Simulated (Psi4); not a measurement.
## C3H6: property calculation

The run: property calculation of C3H6. Method and program: CASSCF/6-31G*, RHF (Psi4 1.11).

The geometry comes from this level: PBE0-D4/def2-TZVP.

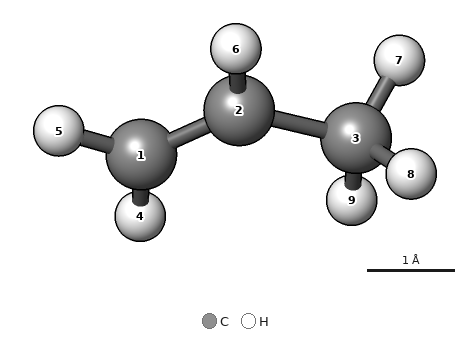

The input geometry (ball-and-stick view, seen at a tilt; atoms are numbered from 1 in the order of the input). Bond lengths as drawn: C–C 1.33 to 1.49 Å and C–H 1.08 to 1.09 Å.

## Input file (calc.py)
```python
import psi4

psi4.set_memory('1600 MB')
psi4.set_num_threads(1)
psi4.set_output_file('output.dat', False)

molecule = psi4.geometry("""
0 1
C     -1.129400     0.554100    -0.580200
C      0.157600     0.266300    -0.447400
C      0.744900    -0.543600     0.656400
H     -1.864800     0.202700     0.137400
H     -1.495500     1.149800    -1.408200
H      0.857000     0.641500    -1.192300
H      1.261600    -1.425300     0.264300
H      1.490400     0.033400     1.212800
H     -0.021900    -0.879100     1.357300
symmetry c1
""")

options = {'basis': '6-31G*', 'puream': True, 'scf_type': 'df', 'restricted_docc': [9], 'active': [7], 'mcscf_type': 'df', 'mcscf_maxiter': 80, 'mcscf_r_convergence': 0.0001, 'mcscf_e_convergence': 1e-06, 'nat_orbs': True}
psi4.set_options(options)

result, w = psi4.energy("casscf", molecule=molecule, return_wfn=True)
psi4.oeprop(w, "DIPOLE", "QUADRUPOLE", "MULLIKEN_CHARGES", "LOWDIN_CHARGES", title="CASSCF")
print(f'total energy {result:.8f} hartree = {result * 27.211386:.5f} eV')
for k, v in sorted(psi4.core.scalar_variables().items()):
    print(f'{k:45s} {v:18.10f}')
```

Command:
```bash
python calc.py
```

## Output
```
Psi4 1.11 release

   => Loading Basis Set <=

    Name: 6-31G*
    Role: ORBITAL
    Keyword: BASIS

         ---------------------------------------------------------
                                   SCF
                              RHF Reference
                        1 Threads,   1525 MiB Core
         ---------------------------------------------------------

  ==> Geometry <==

    Molecular point group: c1
    Full point group: C1

    Geometry (in Angstrom), charge = 0, multiplicity = 1:

       Center              X                  Y                   Z               Mass
    ------------   -----------------  -----------------  -----------------  -----------------
         C           -1.070079995310     0.481742017980    -0.483160986546    12.000000000000
         C            0.216920004690     0.193942017980    -0.350360986546    12.000000000000
         C            0.804220004690    -0.615957982020     0.753439013454    12.000000000000
         H           -1.805479995310     0.130342017980     0.234439013454     1.007825032230
         H           -1.436179995310     1.077442017980    -1.311160986546     1.007825032230
         H            0.916320004690     0.569142017980    -1.095260986546     1.007825032230
         H            1.320920004690    -1.497657982020     0.361339013454     1.007825032230
         H            1.549720004690    -0.038957982020     1.309839013454     1.007825032230
         H            0.037420004690    -0.951457982020     1.454339013454     1.007825032230

  Running in c1 symmetry.

  Rotational constants: A =      1.57148  B =      0.31314  C =      0.27429 [cm^-1]
  Rotational constants: A =  47111.90409  B =   9387.58108  C =   8223.14115 [MHz]
  Nuclear repulsion =   70.998120861376321

  Charge       = 0
  Multiplicity = 1
  Electrons    = 24
  Nalpha       = 12
  Nbeta        = 12

  ==> Algorithm <==

  SCF Algorithm Type is DF.
  DIIS enabled.
  MOM disabled.
  Fractional occupation disabled.
  Guess Type is SAD.
  Energy threshold   = 1.00e-08
  Density threshold  = 1.00e-08
  Integral threshold = 1.00e-12

  ==> Primary Basis <==

  Basis Set: 6-31G*
    Blend: 6-31G*
    Number of shells: 30
    Number of basis functions: 54
    Number of Cartesian functions: 57
    Spherical Harmonics?: true
    Max angular momentum: 2

   => Loading Basis Set <=

    Name: (6-31G* AUX)
    Role: JKFIT
    Keyword: DF_BASIS_SCF

  ==> Integral Setup <==

  DFHelper Memory: AOs need 0.009 GiB; user supplied 1.118 GiB.
  SCF_SUBTYPE=INCORE selected. In-core MEM_DF algorithm will be used.
  Using in-core AOs.

  ==> MemDFJK: Density-Fitted J/K Matrices <==

    J tasked:                   Yes
    K tasked:                   Yes
    wK tasked:                   No
    Memory [MiB]:              1144
    Algorithm:                 Core
    Schwarz Cutoff:           1E-12
    Mask sparsity (%):       0.0686
    Fitting Condition:        1E-10

   => Auxiliary Basis Set <=

  Basis Set: (6-31G* AUX)
    Blend: CC-PVDZ-JKFIT
    Number of shells: 126
    Number of basis functions: 348
    Number of Cartesian functions: 393
    Spherical Harmonics?: true
    Max angular momentum: 3

  Minimum eigenvalue in the overlap matrix is 5.0820289225E-03.
  Reciprocal condition number of the overlap matrix is 1.0393334408E-03.
    Using symmetric orthogonalization.

  ==> Pre-Iterations <==

  SCF Guess: Superposition of Atomic Densities via on-the-fly atomic UHF (no occupation information).

   -------------------------
    Irrep   Nso     Nmo
   -------------------------
     A         54      54
   -------------------------
    Total      54      54
   -------------------------

  ==> Iterations <==

                           Total Energy        Delta E     RMS |[F,P]|

   @DF-RHF iter SAD:  -116.28448482835306   -1.16284e+02   0.00000e+00
   @DF-RHF iter   1:  -116.99494721785132   -7.10462e-01   6.08023e-03 DIIS/ADIIS
   @DF-RHF iter   2:  -117.06110086865051   -6.61537e-02   2.32882e-03 DIIS/ADIIS
   @DF-RHF iter   3:  -117.06966787219858   -8.56700e-03   4.75643e-04 DIIS/ADIIS
   @DF-RHF iter   4:  -117.07036431479622   -6.96443e-04   8.38319e-05 DIIS
   @DF-RHF iter   5:  -117.07038020594648   -1.58912e-05   3.85606e-05 DIIS
   @DF-RHF iter   6:  -117.07038291155416   -2.70561e-06   5.57367e-06 DIIS
   @DF-RHF iter   7:  -117.07038304666260   -1.35108e-07   2.43579e-06 DIIS
   @DF-RHF iter   8:  -117.07038306983976   -2.31772e-08   6.82921e-07 DIIS
   @DF-RHF iter   9:  -117.07038307156496   -1.72520e-09   2.04900e-07 DIIS
   @DF-RHF iter  10:  -117.07038307171287   -1.47907e-10   4.21961e-08 DIIS
   @DF-RHF iter  11:  -117.07038307171962   -6.75016e-12   7.23845e-09 DIIS
  Energy and wave function converged.

  ==> Post-Iterations <==

    Orbital Energies [Eh]
    ---------------------

    Doubly Occupied:

       1A    -11.228166     2A    -11.216364     3A    -11.213006
       4A     -1.062882     5A     -0.930235     6A     -0.753286
       7A     -0.636266     8A     -0.580255     9A     -0.564909
      10A     -0.520648    11A     -0.487628    12A     -0.354962

    Virtual:

      13A      0.190567    14A      0.254722    15A      0.281963
      16A      0.296848    17A      0.327068    18A      0.333611
      19A      0.350957    20A      0.450734    21A      0.548210
      22A      0.690691    23A      0.738366    24A      0.750071
      25A      0.838386    26A      0.851099    27A      0.912342
      28A      0.914762    29A      0.964824    30A      1.048556
      31A      1.132311    32A      1.149063    33A      1.167735
      34A      1.183766    35A      1.222866    36A      1.245231
      37A      1.368364    38A      1.486840    39A      1.585738
      40A      1.673431    41A      1.805552    42A      2.017705
      43A      2.072259    44A      2.209374    45A      2.287958
      46A      2.351517    47A      2.416327    48A      2.558534
      49A      2.656868    50A      2.672169    51A      2.787835
      52A      2.838578    53A      3.144447    54A      3.237879

    Final Occupation by Irrep:
              A
    DOCC [    12 ]
    NA   [    12 ]
    NB   [    12 ]

  @DF-RHF Final Energy:  -117.07038307171962

   => Energetics <=

    Nuclear Repulsion Energy =             70.9981208613763215
    One-Electron Energy =                -297.0397956967786399
    Two-Electron Energy =                 108.9712917636827001
    Total Energy =                       -117.0703830717196183

Computation Completed

Properties will be evaluated at   0.000000,   0.000000,   0.000000 [a0]

Properties computed using the SCF density matrix

 Multipole Moments:

 ------------------------------------------------------------------------------------
     Multipole            Electronic (a.u.)      Nuclear  (a.u.)        Total (a.u.)
 ------------------------------------------------------------------------------------

 L = 1.  Multiply by 2.5417464519 to convert [e a0] to [Debye]
 Dipole X            :         -0.4357236            0.5462822            0.1105586
 Dipole Y            :          0.6257747           -0.6666794           -0.0409048
 Dipole Z            :         -0.8575919            0.8939091            0.0363172
 Magnitude           :                                                    0.1233505

 ------------------------------------------------------------------------------------

	total time  =          2 seconds =       0.03 minutes
  Constructing Basis Sets for MCSCF...

   => Loading Basis Set <=

    Name: (6-31G* AUX)
    Role: JKFIT
    Keyword: DF_BASIS_SCF

         ---------------------------------------------------------
                Multi-Configurational Self-Consistent Field
                            (a 'D E T C I' module)

         ---------------------------------------------------------

   ==> Parameters <==

    EX LEVEL       =        6      H0 BLOCKSIZE  =     1000
    VAL EX LEVEL   =        0      H0 GUESS SIZE =     1000
    H0COUPLINGSIZE =        0      H0 COUPLING   =       NO
    MAXITER        =       12      NUM PRINT     =       20
    NUM ROOTS      =        1      ICORE         =        1
    PRINT LVL      =        1      FCI           =      YES
    R CONV         = 1.00e-07      MIXED         =      YES
    E CONV         = 1.00e-06      MIXED4        =      YES
    R4S            =       NO      REPL OTF      =       NO
    DIAG METHOD    =      SEM      FOLLOW ROOT   =        0
    PRECONDITIONER = DAVIDSON      UPDATE        = DAVIDSON
    S              =   0.0000      Ms0           =      YES
    GUESS VECTOR   =  H0BLOCK      OPENTYPE      =     NONE
    COLLAPSE SIZE  =        1      HD AVG        = EVANGELISTI
    MAX NUM VECS   =       13      REF SYM       =     AUTO
    IOPEN        =       NO

    EX ALLOW       =  1  1  1  1  1  1
    STATE AVERAGE  =  0(1.00)

   ==> CI Orbital and Space information <==

   ------------------------------------
               Space    Total     A
   ------------------------------------
                 Nso       54    54
                 Nmo       54    54
               Ndocc       12    12
               Nsocc        0     0
   ------------------------------------
               MCSCF Spaces
   ------------------------------------
         Frozen DOCC        0     0
     Restricted DOCC        9     9
              Active        7     7
     Restricted UOCC       38    38
         Frozen UOCC        0     0
   ------------------------------------

   ==> Setting up CI strings <==

    There are 35 alpha and 35 beta strings
    The CI space requires 1225 (1.22E+03) determinants and 1 blocks

   ==> Setting up DF-MCSCF integrals <==

  DFHelper Memory: AOs need 0.009 GiB; user supplied 1.192 GiB.
  SCF_SUBTYPE=INCORE selected. In-core MEM_DF algorithm will be used.
  Using in-core AOs.

  ==> MemDFJK: Density-Fitted J/K Matrices <==

    J tasked:                   Yes
    K tasked:                   Yes
    wK tasked:                   No
    Memory [MiB]:              1220
    Algorithm:                 Core
    Schwarz Cutoff:           1E-12
    Mask sparsity (%):       0.0686
    Fitting Condition:        1E-10

   => Auxiliary Basis Set <=

  Basis Set: (6-31G* AUX)
    Blend: CC-PVDZ-JKFIT
    Number of shells: 126
    Number of basis functions: 348
    Number of Cartesian functions: 393
    Spherical Harmonics?: true
    Max angular momentum: 3

  DFHelper Memory: AOs need 0.009 GiB; user supplied 1.192 GiB.
  SCF_SUBTYPE=INCORE selected. In-core MEM_DF algorithm will be used.
  Using in-core AOs.

   ==> Starting DF-MCSCF iterations <==

           Iter         Total Energy       Delta E   Orb RMS    CI RMS  NCI NORB
   @DF-MCSCF  1:   -117.088197914034   -1.7815e-02  2.36e-03  3.94e-07    4    1  Initial CI
   @DF-MCSCF  2:   -117.104291667469   -1.6094e-02  1.99e-03  1.54e-06    7    1  TS
   @DF-MCSCF  3:   -117.111755565695   -7.4639e-03  1.26e-03  1.53e-06    7    1  TS
   @DF-MCSCF  4:   -117.118805738448   -7.0502e-03  1.01e-03  8.35e-07    8    1  TS, DIIS
   @DF-MCSCF  5:   -117.123224602470   -4.4189e-03  8.79e-04  5.10e-07    8    1  TS, DIIS
   @DF-MCSCF  6:   -117.124944756068   -1.7202e-03  6.89e-04  2.72e-07    8    1  TS, DIIS
   @DF-MCSCF  7:   -117.128214836271   -3.2701e-03  7.04e-04  6.88e-07    8    1  TS, DIIS
   @DF-MCSCF  8:   -117.129132548925   -9.1771e-04  7.39e-04  1.96e-07    8    1  TS, DIIS
   @DF-MCSCF  9:   -117.127672286623    1.4603e-03  6.48e-04  2.84e-07    8    1  TS, DIIS
   @DF-MCSCF 10:   -117.128283754120   -6.1147e-04  4.80e-04  6.15e-07    8    1  TS, DIIS
   @DF-MCSCF 11:   -117.129685774853   -1.4020e-03  4.50e-04  1.21e-07    9    1  TS, DIIS
   @DF-MCSCF 12:   -117.129982112888   -2.9634e-04  4.18e-04  2.46e-07    8    1  TS, DIIS
   @DF-MCSCF 13:   -117.130719324009   -7.3721e-04  3.27e-04  3.29e-07    8    1  TS, DIIS
   @DF-MCSCF 14:   -117.130723297243   -3.9732e-06  1.99e-04  1.09e-07    9    1  TS, DIIS
   @DF-MCSCF 15:   -117.130849591569   -1.2629e-04  1.40e-04  1.60e-07    8    1  TS, DIIS
   @DF-MCSCF 16:   -117.130943937827   -9.4346e-05  9.29e-05  5.02e-08    9    1  TS, DIIS
   @DF-MCSCF 17:   -117.130982906796   -3.8969e-05  5.20e-05  2.83e-08    9    1  TS, DIIS
   @DF-MCSCF 18:   -117.130991301914   -8.3951e-06  3.66e-05  4.01e-08    8    1  TS, DIIS
   @DF-MCSCF 19:   -117.130997128037   -5.8261e-06  2.65e-05  2.38e-08    8    1  TS, DIIS
   @DF-MCSCF 20:   -117.131002051893   -4.9239e-06  1.92e-05  1.02e-08    9    1  TS, DIIS
   @DF-MCSCF 21:   -117.131006615189   -4.5633e-06  1.91e-05  1.22e-08    9    1  TS, DIIS
   @DF-MCSCF 22:   -117.131007434150   -8.1896e-07  1.92e-05  1.47e-08    8    1  TS, DIIS

          @DF-MCSCF has converged!

   @DF-MCSCF Final Energy: -117.131007434149865

   Computing CI Natural Orbitals

   ==> Starting CI iterations <==

    H0 Block Eigenvalue = -117.13092089

    Simultaneous Expansion Method (Block Davidson Method)
    Using 1 initial trial vectors

     Iter   Root       Total Energy       Delta E      C RMS

   @CI  0:     0   -117.130920886923   -8.8468E+00   1.9106E-02
   @CI  1:     0   -117.131006301787   -8.5415E-05   2.0296E-03
   @CI  2:     0   -117.131007359697   -1.0579E-06   4.4129E-04
   @CI  3:     0   -117.131007430219   -7.0522E-08   1.0485E-04 c

   ==> Energetics <==

    SCF energy =         -117.070383071719618
    Total MCSCF energy = -117.131007434149865

   ==> MCSCF root 0 information <==

    MCSCF Root 0 energy =  -117.131007430219199

   Active Space Natural occupation numbers:

         A   1.993746         A   1.976848         A   1.922092
         A   0.078060         A   0.018438         A   0.006777
         A   0.004039

   The 20 most important determinants:

    *   1    0.973115  (    0,    0)  10AX 11AX 12AX
    *   2   -0.188711  (    1,    1)  10AX 11AX 13AX
    *   3   -0.087230  (    5,    5)  10AX 12AX 14AX
    *   4   -0.027376  (   12,   12)  11AX 12AX 15AX
    *   5   -0.024605  (    1,    5)  10AX 11AA 12AB 13AA 14AB
    *   6   -0.024605  (    5,    1)  10AX 11AB 12AA 13AB 14AA
    *   7   -0.023534  (   21,   21)  10AX 12AX 16AX
    *   8    0.023473  (    1,   12)  10AA 11AX 12AB 13AA 15AB
    *   9    0.023473  (   12,    1)  10AB 11AX 12AA 13AB 15AA
    *  10   -0.019023  (   12,   22)  11AX 12AX 15AA 16AB
    *  11   -0.019023  (   22,   12)  11AX 12AX 15AB 16AA
    *  12   -0.018205  (   22,   22)  11AX 12AX 16AX
    *  13    0.017931  (    7,    7)  10AX 13AX 14AX
    *  14    0.017753  (   11,   21)  10AX 12AX 15AA 16AB
    *  15    0.017753  (   21,   11)  10AX 12AX 15AB 16AA
    *  16   -0.017495  (    0,   13)  10AX 11AA 12AA 13AB 15AB
    *  17   -0.017495  (   13,    0)  10AX 11AB 12AB 13AA 15AA
    *  18   -0.017046  (    2,    4)  10AX 11AB 12AA 13AA 14AB
    *  19   -0.017046  (    4,    2)  10AX 11AA 12AB 13AB 14AA
    *  20   -0.015907  (   11,   11)  10AX 12AX 15AX

Properties will be evaluated at   0.000000,   0.000000,   0.000000 [a0]

Properties computed using the CASSCF density matrix

 Multipole Moments:

 ------------------------------------------------------------------------------------
     Multipole            Electronic (a.u.)      Nuclear  (a.u.)        Total (a.u.)
 ------------------------------------------------------------------------------------

 L = 1.  Multiply by 2.5417464519 to convert [e a0] to [Debye]
 Dipole X            :         -0.4726431            0.5462822            0.0736392
 Dipole Y            :          0.6369831           -0.6666794           -0.0296963
 Dipole Z            :         -0.8659491            0.8939091            0.0279600
 Magnitude           :                                                    0.0841805

 ------------------------------------------------------------------------------------

Properties will be evaluated at   0.000000,   0.000000,   0.000000 [a0]

Properties computed using the CASSCF density matrix

 Multipole Moments:

 ------------------------------------------------------------------------------------
     Multipole            Electronic (a.u.)      Nuclear  (a.u.)        Total (a.u.)
 ------------------------------------------------------------------------------------

 L = 1.  Multiply by 2.5417464519 to convert [e a0] to [Debye]
 Dipole X            :         -0.4726431            0.5462822            0.0736392
 Dipole Y            :          0.6369831           -0.6666794           -0.0296963
 Dipole Z            :         -0.8659491            0.8939091            0.0279600
 Magnitude           :                                                    0.0841805

 L = 2.  Multiply by 1.3450342976 to convert [e a0^2] to [Debye ang]
 Quadrupole XX       :        -90.3580172           76.2181193          -14.1398979
 Quadrupole XY       :         32.5294870          -32.6690589           -0.1395719
 Quadrupole XZ       :        -33.4484523           33.2090876           -0.2393647
 Quadrupole YY       :        -46.0446901           30.5187525          -15.5259376
 Quadrupole YZ       :         29.8704254          -30.6047676           -0.7343422
 Quadrupole ZZ       :        -59.3994976           44.5606531          -14.8388446
 Traceless XX        :        -25.0906155           25.7856110            0.6949954
 Traceless YY        :         19.2227115          -19.9137558           -0.6910443
 Traceless ZZ        :          5.8679040           -5.8718552           -0.0039512

 ------------------------------------------------------------------------------------
  Mulliken Charges: (a.u.)
   Center  Symbol    Alpha    Beta     Spin     Total
       1     C     3.19478  3.19478  0.00000 -0.38956
       2     C     3.03845  3.03845  0.00000 -0.07691
       3     C     3.26271  3.26271  0.00000 -0.52543
       4     H     0.41615  0.41615  0.00000  0.16770
       5     H     0.41323  0.41323  0.00000  0.17355
       6     H     0.42904  0.42904  0.00000  0.14191
       7     H     0.41463  0.41463  0.00000  0.17075
       8     H     0.41464  0.41464  0.00000  0.17071
       9     H     0.41636  0.41636  0.00000  0.16727

   Total alpha = 12.00000, Total beta = 12.00000, Total charge = -0.00000

  Lowdin Charges: (a.u.)
   Center  Symbol    Alpha    Beta     Spin     Total
       1     C     3.13620  3.13620  0.00000 -0.27240
       2     C     3.06551  3.06551  0.00000 -0.13103
       3     C     3.17835  3.17835  0.00000 -0.35669
       4     H     0.43714  0.43714  0.00000  0.12573
       5     H     0.43504  0.43504  0.00000  0.12993
       6     H     0.43992  0.43992  0.00000  0.12016
       7     H     0.43580  0.43580  0.00000  0.12839
       8     H     0.43581  0.43581  0.00000  0.12838
       9     H     0.43624  0.43624  0.00000  0.12753

  Total alpha = 12.00000, Total beta = 12.00000, Total charge = -0.00000
```

## Results in brief

```tsv
quantity	value
outcome	converged
total energy	−117.131007 hartree
SCF energy	−117.070383 hartree
CASSCF energy	−117.131007 hartree
correlation energy	−0.060624 hartree
basis functions	54
hardware	1 thread of AMD EPYC (Zen 2), 12 GiB of memory available, shared host
wall time	23 s
peak memory	0.23 GiB
```

## Remarks

Further notes kept with the run: active space taken by orbital order; may be a local solution.
